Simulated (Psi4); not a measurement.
# UMP2/aug-cc-pV5Z (density fitting, density fitting for correlation, sweep point 4) run of AlFH (SMILES [F][AlH])

What is the vertical ionisation energy of AlFH at UMP2/aug-cc-pV5Z (density fitting, density fitting for correlation, sweep point 4)? 

The results are computed with Psi4 1.11.

**1. The molecule**

AlFH has 3 atoms, charge 0, and is taken as a doublet. SMILES: `[F][AlH]`. The shape is that of a PBE0-D4/def2-TZVP optimisation.

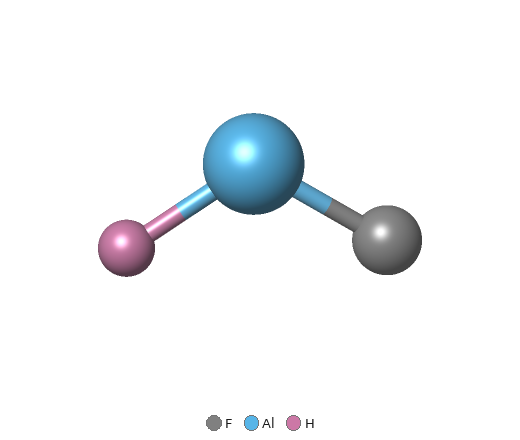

Viewed from a chosen angle; fluorine grey, aluminium blue, hydrogen pink.

**2. The energy at UMP2/aug-cc-pV5Z (density fitting, density fitting for correlation, sweep point 4)**

File alfh.dat:

```
memory 1600 mb

molecule {
  0 2
  F      0.907100     0.893200     0.585600
  Al    -0.432500     0.318000    -0.199500
  H     -0.485400    -1.276100    -0.399300
  symmetry c1
}

set basis aug-cc-pV5Z
set reference uhf
set puream true
set scf_type df
set num_frozen_docc 6
set maxiter 150

energy("mp2")
```

The run is started by

```console
psi4 -n 1 alfh.dat alfh.out
```

alfh.out:

```text
Psi4 1.11 release

   => Loading Basis Set <=

    Name: AUG-CC-PV5Z
    Role: ORBITAL
    Keyword: BASIS

         ---------------------------------------------------------
                                   SCF
                              UHF Reference
                        1 Threads,   1525 MiB Core
         ---------------------------------------------------------

  ==> Geometry <==

    Molecular point group: c1
    Full point group: Cs

    Geometry (in Angstrom), charge = 0, multiplicity = 2:

       Center              X                  Y                   Z               Mass
    ------------   -----------------  -----------------  -----------------  -----------------
         F            0.927375713255     0.378502229066    -0.000000000000    18.998403162730
         AL          -0.624382725616    -0.199261526626     0.000000000000    26.981538530000
         H           -0.765858249595    -1.800466677791     0.000000000000     1.007825032230

  Running in c1 symmetry.

  Rotational constants: A =      8.64573  B =      0.51775  C =      0.48850 [cm^-1]
  Rotational constants: A = 259192.41807  B =  15521.74682  C =  14644.74573 [MHz]
  Nuclear repulsion =   43.396946493649182

  Charge       = 0
  Multiplicity = 2
  Electrons    = 23
  Nalpha       = 12
  Nbeta        = 11

  ==> Algorithm <==

  SCF Algorithm Type is DF.
  DIIS enabled.
  MOM disabled.
  Fractional occupation disabled.
  Guess Type is SAD.
  Energy threshold   = 1.00e-08
  Density threshold  = 1.00e-08
  Integral threshold = 1.00e-12

  ==> Primary Basis <==

  Basis Set: AUG-CC-PV5Z
    Blend: AUG-CC-PV5Z
    Number of shells: 76
    Number of basis functions: 338
    Number of Cartesian functions: 473
    Spherical Harmonics?: true
    Max angular momentum: 5

   => Loading Basis Set <=

    Name: (AUG-CC-PV5Z AUX)
    Role: JKFIT
    Keyword: DF_BASIS_SCF

  ==> Integral Setup <==

[... 45 lines left out ...]
   @DF-UHF iter SAD:  -341.14296366117634   -3.41143e+02   0.00000e+00
[... 1 line left out ...]
   @DF-UHF iter   2:  -342.01524267022734   -3.64804e-02   9.16946e-04 DIIS/ADIIS
[... 1 line left out ...]
   @DF-UHF iter   4:  -342.04067157938101   -7.55055e-04   2.61978e-05 DIIS
[... 1 line left out ...]
   @DF-UHF iter   6:  -342.04084215615359   -1.75746e-05   2.93590e-06 DIIS
[... 1 line left out ...]
   @DF-UHF iter   8:  -342.04084543016342   -7.05746e-07   4.86758e-07 DIIS
[... 1 line left out ...]
   @DF-UHF iter  10:  -342.04084555092197   -9.16890e-09   5.53749e-08 DIIS
[... 1 line left out ...]
   @DF-UHF iter  12:  -342.04084555215343   -1.21645e-10   4.52249e-09 DIIS
[... 4 lines left out ...]
   @Spin Contamination Metric:   7.480881283E-03
[... 1 line left out ...]
   @S^2 Observed:                7.574808813E-01
[... 1 line left out ...]
   @S   Observed:                5.000000000E-01
[... 41 lines left out ...]
  @DF-UHF Final Energy:  -342.04084555215343
[... 4 lines left out ...]
    One-Electron Energy =                -563.9245804776564910
[... 1 line left out ...]
    Total Energy =                       -342.0408455521534279
[... 22 lines left out ...]
 L = 1.  Multiply by 2.5417464519 to convert [e a0] to [Debye]
 Dipole X            :          0.3341613           -1.0137479           -0.6795866
 Dipole Y            :          1.7996001           -1.8601452           -0.0605451
 Dipole Z            :         -0.0000000            0.0000000           -0.0000000
 Magnitude           :                                                    0.6822783

 ------------------------------------------------------------------------------------

	total time  =          9 seconds =       0.15 minutes

  //>>>>>>>>>>>>>>>>>>>>>>>>>>>>>>>>>>>//
  //               DFMP2               //
  //<<<<<<<<<<<<<<<<<<<<<<<<<<<<<<<<<<<//

   => Loading Basis Set <=

    Name: (AUG-CC-PV5Z AUX)
    Role: RIFIT
    Keyword: DF_BASIS_MP2

	 --------------------------------------------------------
	                          DF-MP2
	      2nd-Order Density-Fitted Moller-Plesset Theory
	              UMP2 Wavefunction,   1 Threads

	 --------------------------------------------------------

	 --------------------------------------------------------
	                 NBF =   338, NAUX =   648
	 --------------------------------------------------------
	   CLASS    FOCC     OCC    AOCC    AVIR     VIR    FVIR
	   ALPHA       6      12       6     326     326       0
	    BETA       6      11       5     327     327       0
	 --------------------------------------------------------

	-----------------------------------------------------------
	 ==================> DF-MP2 Energies <====================
	-----------------------------------------------------------
	 Reference Energy          =    -342.0408455521534279 [Eh]
	 Singles Energy            =      -0.0000000000000000 [Eh]
	 Same-Spin Energy          =      -0.0822017810122657 [Eh]
	 Opposite-Spin Energy      =      -0.2747358901584109 [Eh]
	 Correlation Energy        =      -0.3569376711706767 [Eh]
	 Total Energy              =    -342.3977832233240974 [Eh]
	-----------------------------------------------------------
	 ================> DF-SCS-MP2 Energies <==================
	-----------------------------------------------------------
	 SCS Same-Spin Scale       =       0.3333333333333333 [-]
	 SCS Opposite-Spin Scale   =       1.2000000000000000 [-]
	 SCS Same-Spin Energy      =      -0.0274005936707552 [Eh]
	 SCS Opposite-Spin Energy  =      -0.3296830681900931 [Eh]
	 SCS Correlation Energy    =      -0.3570836618608484 [Eh]
	 SCS Total Energy          =    -342.3979292140142547 [Eh]
	-----------------------------------------------------------

	total time  =          2 seconds =       0.03 minutes

    Psi4 run time: 0:00:11.11
```

Wall time 12 s (1 thread of Intel Xeon 6975P-C (Granite Rapids), shared host); peak memory 1 GiB.

**3. The singlet cation at the same level**

File input.inp:

```
memory 1.6 GB

molecule geom {
  1 1
  F      0.907100     0.893200     0.585600
  Al    -0.432500     0.318000    -0.199500
  H     -0.485400    -1.276100    -0.399300
  symmetry c1
}

set basis aug-cc-pV5Z
set puream true
set scf_type df
set num_frozen_docc 6

result, w = energy("mp2", return_wfn=True)
```

The run is started by

```console
psi4 -i input.inp -o input.out -n 1
```

input.out:

```text
Psi4 1.11 release

   => Loading Basis Set <=

    Name: AUG-CC-PV5Z
    Role: ORBITAL
    Keyword: BASIS

         ---------------------------------------------------------
                                   SCF
                              RHF Reference
                        1 Threads,   1525 MiB Core
         ---------------------------------------------------------

  ==> Geometry <==

    Molecular point group: c1
    Full point group: Cs

    Geometry (in Angstrom), charge = 1, multiplicity = 1:

       Center              X                  Y                   Z               Mass
    ------------   -----------------  -----------------  -----------------  -----------------
         F            0.927375713255     0.378502229066    -0.000000000000    18.998403162730
         AL          -0.624382725616    -0.199261526626     0.000000000000    26.981538530000
         H           -0.765858249595    -1.800466677791     0.000000000000     1.007825032230

  Running in c1 symmetry.

  Rotational constants: A =      8.64573  B =      0.51775  C =      0.48850 [cm^-1]
  Rotational constants: A = 259192.41807  B =  15521.74682  C =  14644.74573 [MHz]
  Nuclear repulsion =   43.396946493649182

  Charge       = 1
  Multiplicity = 1
  Electrons    = 22
  Nalpha       = 11
  Nbeta        = 11

  ==> Algorithm <==

  SCF Algorithm Type is DF.
  DIIS enabled.
  MOM disabled.
  Fractional occupation disabled.
  Guess Type is SAD.
  Energy threshold   = 1.00e-08
  Density threshold  = 1.00e-08
  Integral threshold = 1.00e-12

  ==> Primary Basis <==

  Basis Set: AUG-CC-PV5Z
    Blend: AUG-CC-PV5Z
    Number of shells: 76
    Number of basis functions: 338
    Number of Cartesian functions: 473
    Spherical Harmonics?: true
    Max angular momentum: 5

   => Loading Basis Set <=

    Name: (AUG-CC-PV5Z AUX)
    Role: JKFIT
    Keyword: DF_BASIS_SCF

  ==> Integral Setup <==

[... 45 lines left out ...]
   @DF-RHF iter SAD:  -341.14296366117634   -3.41143e+02   0.00000e+00
[... 1 line left out ...]
   @DF-RHF iter   2:  -341.70322055324380   -4.69856e-02   9.63906e-04 ADIIS/DIIS
[... 1 line left out ...]
   @DF-RHF iter   4:  -341.73131308146179   -4.52545e-04   1.68448e-05 DIIS
[... 1 line left out ...]
   @DF-RHF iter   6:  -341.73135166870560   -1.87028e-06   9.98993e-07 DIIS
[... 1 line left out ...]
   @DF-RHF iter   8:  -341.73135181970940   -9.50638e-09   7.78659e-08 DIIS
[... 1 line left out ...]
   @DF-RHF iter  10:  -341.73135182081018   -4.77485e-11   3.13871e-09 DIIS
[... 22 lines left out ...]
    Final Occupation by Irrep:
[... 9 lines left out ...]
    Nuclear Repulsion Energy =             43.3969464936491818
[... 1 line left out ...]
    Two-Electron Energy =                 172.2789669376766710
[... 15 lines left out ...]
 Dipole X            :         -1.5606824           -1.0137479           -2.5744302
[... 1 line left out ...]
 Dipole Z            :         -0.0000000            0.0000000           -0.0000000
[... 2 lines left out ...]
 ------------------------------------------------------------------------------------

	total time  =          7 seconds =       0.12 minutes

  //>>>>>>>>>>>>>>>>>>>>>>>>>>>>>>>>>>>//
  //               DFMP2               //
  //<<<<<<<<<<<<<<<<<<<<<<<<<<<<<<<<<<<//

   => Loading Basis Set <=

    Name: (AUG-CC-PV5Z AUX)
    Role: RIFIT
    Keyword: DF_BASIS_MP2

	 --------------------------------------------------------
	                          DF-MP2
	      2nd-Order Density-Fitted Moller-Plesset Theory
	              RMP2 Wavefunction,   1 Threads

	 --------------------------------------------------------

   => Auxiliary Basis Set <=

  Basis Set: (AUG-CC-PV5Z AUX)
    Blend: AUG-CC-PV5Z-RI
    Number of shells: 128
    Number of basis functions: 648
    Number of Cartesian functions: 972
    Spherical Harmonics?: true
    Max angular momentum: 6

	 --------------------------------------------------------
	                 NBF =   338, NAUX =   648
	 --------------------------------------------------------
	   CLASS    FOCC     OCC    AOCC    AVIR     VIR    FVIR
	   PAIRS       6      11       5     327     327       0
	 --------------------------------------------------------

	-----------------------------------------------------------
	 ==================> DF-MP2 Energies <====================
	-----------------------------------------------------------
	 Reference Energy          =    -341.7313518208101755 [Eh]
	 Singles Energy            =      -0.0000000000000000 [Eh]
	 Same-Spin Energy          =      -0.0810289047905459 [Eh]
	 Opposite-Spin Energy      =      -0.2750619692001763 [Eh]
	 Correlation Energy        =      -0.3560908739907223 [Eh]
	 Total Energy              =    -342.0874426948008704 [Eh]
	-----------------------------------------------------------
	 ================> DF-SCS-MP2 Energies <==================
	-----------------------------------------------------------
	 SCS Same-Spin Scale       =       0.3333333333333333 [-]
	 SCS Opposite-Spin Scale   =       1.2000000000000000 [-]
	 SCS Same-Spin Energy      =      -0.0270096349301820 [Eh]
	 SCS Opposite-Spin Energy  =      -0.3300743630402116 [Eh]
	 SCS Correlation Energy    =      -0.3570839979703936 [Eh]
	 SCS Total Energy          =    -342.0884358187805674 [Eh]
	-----------------------------------------------------------

	total time  =          2 seconds =       0.03 minutes

    Psi4 run time: 0:00:09.24
```

It took 10 s on 1 thread of Intel Xeon 6975P-C (Granite Rapids), shared host; peak memory 1 GiB.

**4. Summary of results**

At UMP2/aug-cc-pV5Z (density fitting, density fitting for correlation, sweep point 4), 6 core orbitals frozen:

| quantity | value |
| --- | --- |
| doublet AlFH: total energy | -342.39778 Eh |
| doublet AlFH: HOMO energy (Hartree–Fock orbitals) (highest over α and β) | -8.89 eV |
| doublet AlFH: LUMO energy (Hartree–Fock orbitals) (lowest over α and β) | 0.24 eV |
| doublet AlFH: correlation energy (6 core orbitals frozen) | -356.9 mEh |
| doublet AlFH: ⟨S²⟩ | 0.757 |
| singlet cation: total energy | -342.08744 Eh |
| singlet cation: HOMO energy (Hartree–Fock orbitals) | -20.42 eV |
| singlet cation: LUMO energy (Hartree–Fock orbitals) | -7.95 eV |
| singlet cation: HOMO–LUMO gap (Hartree–Fock orbitals) | 12.47 eV |
| singlet cation: correlation energy (6 core orbitals frozen) | -356.1 mEh |
| vertical ionisation energy (to the singlet cation) | 8.445 eV |

In words: Removing an electron at fixed nuclei costs 8.44 eV (195 kcal/mol).
